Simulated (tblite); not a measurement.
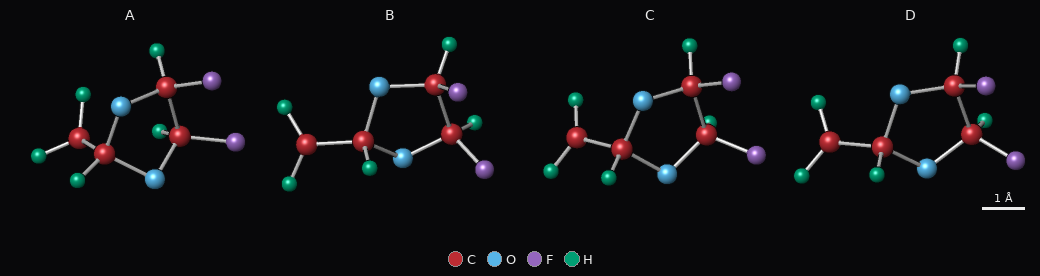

4 geometries from one relaxation of C4H5F2O2 (multiplicity 2), in shuffled order. Style: ball-and-stick. Shown from a free direction.

These are results of tblite, GFN2-xTB geometry optimisation, gas phase, not measurements. 

Question: Order the frames from highest to lowest energy.

Answer: A, C, D, B. They are steps 0, 28, 39, 88, at +110.1 kJ/mol, +21.8 kJ/mol, +13.5 kJ/mol relative to the last. The atom that moves furthest after the best rigid fit is an H atom (1.53 Å). Largest moves by element: H 1.53 Å, O 1.27 Å, F 1.02 Å, C 0.91 Å. Some distances before and after: C–C 1.508 → 1.461 Å, C–O 1.399 → 1.444 Å, C–O 1.371 → 1.414 Å, C–O 1.410 → 1.369 Å. Among the angles between lasting bonds that change: C–O–C 99.2° → 106.8°, F–C–H 113.3° → 106.7°, H–C–H 115.2° → 121.5°. Over 88 geometry steps the energy falls by 110.1 kJ/mol. The run took 0.33 s on 1 thread of Arm Neoverse V2, with other jobs on the host.
